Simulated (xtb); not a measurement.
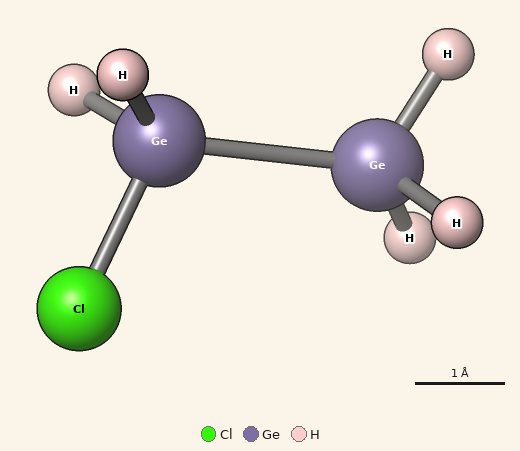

Fig. 1: The input geometry (ball-and-stick view, seen at a tilt). Sticks mark near contacts. Bond lengths as drawn: Cl–Ge 2.14 Å, Ge–Ge 2.55 Å and Ge–H 1.52 Å.

**Frequency calculation, with input and output: Ge2H5Cl**

- system: Ge2H5Cl, SMILES [Cl][GeH2][GeH3]
- method: GFN-FF (xtb 6.7.1)

The geometry was optimised with GFN-FF.

### Input (input.xyz)
```
8

Cl    -2.366287     1.369641    -0.365418
Ge    -0.446858     0.652777    -0.988011
Ge     0.644217    -0.729309     0.863287
H     -0.811408     0.004272    -2.317769
H      0.197886     1.952524    -1.452002
H      0.917473    -0.050977     2.198196
H      2.020668    -1.318482     0.592346
H     -0.076210    -1.977773     1.352545
```

### File detailed.inp
```
$thermo
   scale=0.95
$end
```

Machine: 1 thread of Intel Xeon @ 2.50GHz (Skylake/Cascade Lake), 160 GiB of memory available, shared host.

Launch command:
```bash
xtb input.xyz --gff --norestart -I detailed.inp --hess > out.txt
```

### Log
```
* xtb version 6.7.1
   ID    Z sym.   atoms
    1   17 Cl     1
    2   32 Ge     2, 3
    3    1 H      4-8

           -------------------------------------------------
          |                Calculation Setup                |
           -------------------------------------------------

          program call               : xtb input.xyz --gff --norestart -I detailed.inp --hess
          coordinate file            : input.xyz
          omp threads                :                     1

          ==================== Thresholds ====================
          CN  :   150.00000
          rep :   500.00000
          disp:  2500.00000
          HB1 :   250.00000
          HB2 :   450.00000

          Pauling EN used:
          Z : 1  EN :  2.20
          Z :17  EN :  3.16
          Z :32  EN :  2.01
          electric field strengths (au): 0.000

           -------------------------------------------------
          |           Force Field Initialization            |
           -------------------------------------------------

          distances ...
          ----------------------------------------
          generating topology and atomic info file ...
          pair mat ...
          computing topology distances matrix with Floyd-Warshall algo ...
          making topology EEQ charges ...
          #fragments for EEQ constrain: 1
          ----------------------------------------
          generating topology and atomic info file ...
          pair mat ...
          computing topology distances matrix with Floyd-Warshall algo ...
          making topology EEQ charges ...
          #fragments for EEQ constrain: 1
          rings ...
          # BATM   18
          # H in HB   5

  atom   neighbors  erfCN metchar sp-hybrid imet pi  qest     coordinates
    1  Cl      1    0.97   0.00         0    0    0  -0.225   -4.471634    2.588246   -0.690540
    2  Ge      4    3.41   0.03         3    0    0   0.160   -0.844439    1.233570   -1.867070
    3  Ge      4    3.40   0.04         3    0    0   0.114    1.217394   -1.378194    1.631376
    4  H       1    0.96   0.01         0    0    0  -0.009   -1.533339    0.008073   -4.379949
    5  H       1    0.96   0.01         0    0    0  -0.009    0.373950    3.689736   -2.743886
    6  H       1    0.96   0.01         0    0    0  -0.011    1.733773   -0.096333    4.153988
    7  H       1    0.96   0.01         0    0    0  -0.011    3.818509   -2.491570    1.119372
    8  H       1    0.96   0.01         0    0    0  -0.011   -0.144016   -3.737449    2.555940

          #atoms :   8
          #bonds :   7
          #angl  :   12
          #tors  :   9
          #nmol  :   1
          #optfrag :   1
           -------------------------------------------------
          |                   G F N - F F                   |
          |          A general generic force-field          |
          |                  Version 1.0.3                  |
           -------------------------------------------------
          Number of HB bonds (bound hydrogen)     0
          Number of HB bonds (unbound hydrogen)   0
          Number of XB bonds                      0

 E+G (total)                   0 d,  0 h,  0 min,  0.000 sec
 distance/D3 list               ...        0 min,  0.000 sec (  1.162%)
 non bonded repulsion           ...        0 min,  0.000 sec ( 15.546%)
 dCN                            ...        0 min,  0.000 sec (  4.369%)
 EEQ energy and q               ...        0 min,  0.000 sec (  9.723%)
 D3                             ...        0 min,  0.000 sec ( 11.553%)
 EEQ gradient                   ...        0 min,  0.000 sec (  6.289%)
 bonds                          ...        0 min,  0.000 sec (  8.748%)
 bend and torsion               ...        0 min,  0.000 sec ( 18.391%)
 bonded ATM                     ...        0 min,  0.000 sec (  5.916%)
 HB/XB (incl list setup)        ...        0 min,  0.000 sec ( 10.235%)
Molecule has the following symmetry elements: (sigma)
It seems to be the Cs point group

         :::::::::::::::::::::::::::::::::::::::::::::::::::::
         ::                     SUMMARY                     ::
         :::::::::::::::::::::::::::::::::::::::::::::::::::::
         :: total energy              -0.489674615002 Eh    ::
         :: gradient norm              0.000453588011 Eh/a0 ::
         ::.................................................::
         :: bond energy               -0.518549483610 Eh    ::
         :: angle energy               0.026597211273 Eh    ::
         :: torsion energy             0.000005633061 Eh    ::
         :: repulsion energy           0.023598637614 Eh    ::
         :: electrostat energy        -0.017733844601 Eh    ::
         :: dispersion energy         -0.003583119549 Eh    ::
         :: HB energy                  0.000000000000 Eh    ::
         :: XB energy                  0.000000000000 Eh    ::
         :: bonded atm energy         -0.000009649189 Eh    ::
         :: external energy            0.000000000000 Eh    ::
         :: add. restraining           0.000000000000 Eh    ::
         :: total charge               0.000000000000 e     ::
         :::::::::::::::::::::::::::::::::::::::::::::::::::::

           -------------------------------------------------
          |                Numerical Hessian                |
           -------------------------------------------------
step length          :   0.00500
SCC accuracy         :   0.30000
Hessian scale factor :   1.00000
frozen atoms in %    :   0.00000    0
RMS gradient         :   0.00045
estimated CPU  time      0.00 min

writing file <hessian>.

 projected vibrational frequencies (cm⁻¹)
eigval :       -0.00    -0.00    -0.00     0.00     0.00     0.00
eigval :       71.15    72.30   158.97   192.55   195.12   201.42
eigval :      324.32   624.82   659.45   697.31   723.87   743.54
eigval :      744.29  1876.77  1879.64  1879.79  1889.73  1894.26
           -------------------------------------------------
          |                Property Printout                |
           -------------------------------------------------

molecular dipole:
                 x           y           z       tot (Debye)
 q only:        0.975      -0.502      -0.007       2.788
           -------------------------------------------------
          |               Frequency Printout                |
           -------------------------------------------------
 projected vibrational frequencies (cm⁻¹)
eigval :       -0.00    -0.00    -0.00     0.00     0.00     0.00
eigval :       71.15    72.30   158.97   192.55   195.12   201.42
eigval :      324.32   624.82   659.45   697.31   723.87   743.54
eigval :      744.29  1876.77  1879.64  1879.79  1889.73  1894.26
 reduced masses (amu)
   1: 50.31   2: 61.26   3: 54.68   4: 67.35   5: 49.35   6: 63.46   7: 49.69   8:  4.69
   9: 66.58  10:  2.52  11:  5.04  12:  8.14  13: 45.96  14:  6.19  15:  4.95  16:  1.94
  17:  1.97  18:  1.30  19:  1.29  20:  2.32  21:  2.35  22:  2.32  23:  1.88  24:  1.73
 IR intensities (km·mol⁻¹)
   1:  0.45   2:  0.64   3:  0.18   4:  0.18   5:  0.77   6:  0.07   7:  0.83   8:  0.10
   9:  0.20  10:  0.86  11:  0.59  12:  0.00  13:  0.02  14:  0.71  15:  0.43  16:  0.53
  17:  0.50  18:  0.05  19:  0.21  20:  4.12  21:  0.88  22:  1.60  23:  4.53  24:  5.53
 Raman intensities (Ä⁴*amu⁻¹)
   1:  0.00   2:  0.00   3:  0.00   4:  0.00   5:  0.00   6:  0.00   7:  0.00   8:  0.00
   9:  0.00  10:  0.00  11:  0.00  12:  0.00  13:  0.00  14:  0.00  15:  0.00  16:  0.00
  17:  0.00  18:  0.00  19:  0.00  20:  0.00  21:  0.00  22:  0.00  23:  0.00  24:  0.00
 output can be read by thermo (or use thermo option).
 writing <g98.out> molden fake output.
 recommended (thermochemical) frequency scaling factor: 1.0
           -------------------------------------------------
          |             Thermodynamic Functions             |
           -------------------------------------------------

cs  symmetry found (for desy threshold:  0.10E+00) used in thermo

          ...................................................
          :                      SETUP                      :
          :.................................................:
          :  # frequencies                          18      :
          :  # imaginary freq.                       0      :
          :  linear?                             false      :
          :  only rotor calc.                    false      :
          :  symmetry                               cs      :
          :  rotational number                       1      :
          :  scaling factor                  0.9500000      :
          :  rotor cutoff                   50.0000000 cm⁻¹ :
          :  imag. cutoff                  -20.0000000 cm⁻¹ :
          :.................................................:

    mode    ω/cm⁻¹     T·S(HO)/kcal·mol⁻¹    T·S(FR)/kcal·mol⁻¹   T·S(vib)
   ------------------------------------------------------------------------
       1     67.59    -1.25885 ( 76.96%)    -0.96701 ( 23.04%)    -1.19161
       2     68.68    -1.24949 ( 78.07%)    -0.96229 ( 21.93%)    -1.18651
       3    151.02    -0.79287 ( 98.81%)    -0.72898 (  1.19%)    -0.79211
       4    182.92    -0.68526 ( 99.44%)    -0.67223 (  0.56%)    -0.68518
       5    185.36    -0.67791 ( 99.47%)    -0.66831 (  0.53%)    -0.67786
       6    191.35    -0.66032 ( 99.54%)    -0.65890 (  0.46%)    -0.66032
   ------------------------------------------------------------------------

   temp. (K)  partition function   enthalpy   heat capacity  entropy
                                   cal/mol     cal/K/mol   cal/K/mol   J/K/mol
 298.15  VIB   196.                 3248.141     18.152     20.948
         ROT  0.316E+06              888.752      2.981     28.149
         INT  0.622E+08             4136.894     21.133     49.097
         TR   0.245E+28             1481.254      4.968     41.545
         TOT                        5618.1477    26.1013    90.6423   379.2472

       T/K    H(0)-H(T)+PV         H(T)/Eh          T*S/Eh         G(T)/Eh
   ------------------------------------------------------------------------
    298.15    0.895309E-02    0.410475E-01    0.430671E-01   -0.201953E-02
   ------------------------------------------------------------------------

         :::::::::::::::::::::::::::::::::::::::::::::::::::::
         ::                  THERMODYNAMIC                  ::
         :::::::::::::::::::::::::::::::::::::::::::::::::::::
         :: total free energy          -0.491694149451 Eh   ::
         ::.................................................::
         :: total energy               -0.489674615002 Eh   ::
         :: zero point energy           0.032094442934 Eh   ::
         :: G(RRHO) w/o ZPVE           -0.034113977383 Eh   ::
         :: G(RRHO) contrib.           -0.002019534449 Eh   ::
         :::::::::::::::::::::::::::::::::::::::::::::::::::::

           -------------------------------------------------
          | TOTAL ENERGY               -0.489674615002 Eh   |
          | TOTAL ENTHALPY             -0.448627083749 Eh   |
          | TOTAL FREE ENERGY          -0.491694149451 Eh   |
          | GRADIENT NORM               0.000453588011 Eh/α |
           -------------------------------------------------

------------------------------------------------------------------------
------------------------------------------------------------------------
 total:
 *  cpu-time:     0 d,  0 h,  0 min,  0.012 sec
 * ratio c/w:     1.000 speedup
 SCF:
 *  cpu-time:     0 d,  0 h,  0 min,  0.000 sec
 * ratio c/w:     0.999 speedup
 analytical hessian:
 *  cpu-time:     0 d,  0 h,  0 min,  0.006 sec
 * ratio c/w:     1.000 speedup
```

### File vibspectrum
```
$vibrational spectrum
#  mode     symmetry     wave number   IR intensity    selection rules
#                         cm**(-1)      (km*mol⁻¹)        IR
     1                      -0.00         0.00000          -
     2                      -0.00         0.00000          -
     3                      -0.00         0.00000          -
     4                       0.00         0.00000          -
     5                       0.00         0.00000          -
     6                       0.00         0.00000          -
     7        a             71.15         0.83179         YES
     8        a             72.30         0.09850         YES
     9        a            158.97         0.19879         YES
    10        a            192.55         0.86098         YES
    11        a            195.12         0.58836         YES
    12        a            201.42         0.00066         NO
    13        a            324.32         0.02256         YES
    14        a            624.82         0.71481         YES
    15        a            659.45         0.43068         YES
    16        a            697.31         0.52744         YES
    17        a            723.87         0.49676         YES
    18        a            743.54         0.04669         YES
    19        a            744.29         0.21377         YES
    20        a           1876.77         4.12435         YES
    21        a           1879.64         0.87893         YES
    22        a           1879.79         1.59965         YES
    23        a           1889.73         4.52919         YES
    24        a           1894.26         5.52672         YES
$end
```

### Standard error
```
normal termination of xtb
```

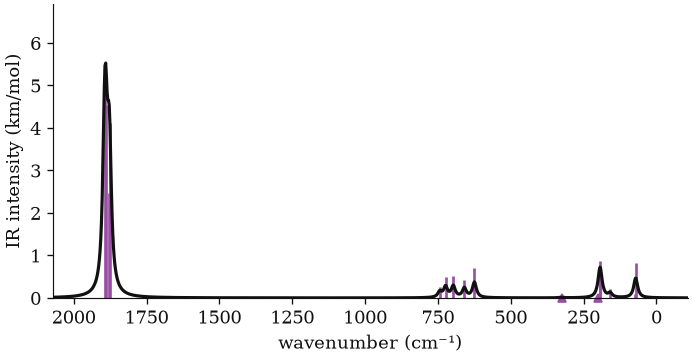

Fig. 2: Harmonic infrared spectrum, unscaled: sticks (degenerate modes added up, dark ones marked on the axis) with a Lorentzian envelope of 16 cm⁻¹ full width, scaled to the tallest stick. 18 modes from 71 to 1894 cm⁻¹, none imaginary. The strongest line is at 1894 cm⁻¹ (5.5 km/mol).

### Summary

```json
{"quantity": "outcome", "value": "converged"}
{"quantity": "total energy", "value": "−0.489675 hartree"}
{"quantity": "dispersion energy", "value": "−0.003583 hartree"}
{"quantity": "zero-point energy", "value": "0.032094 hartree"}
{"quantity": "dipole moment", "value": "2.79 D"}
{"quantity": "wavenumbers, lowest and highest", "value": "71 and 1894 cm⁻¹"}
{"quantity": "peak memory", "value": "0.071 GiB"}
```

### Remarks

Settings chosen away from the usual ones: method = gfn-ff; task = frequencies; x = {"frequency_scale": 0.95}; geo = {"prev": 1}; partner = rattled.
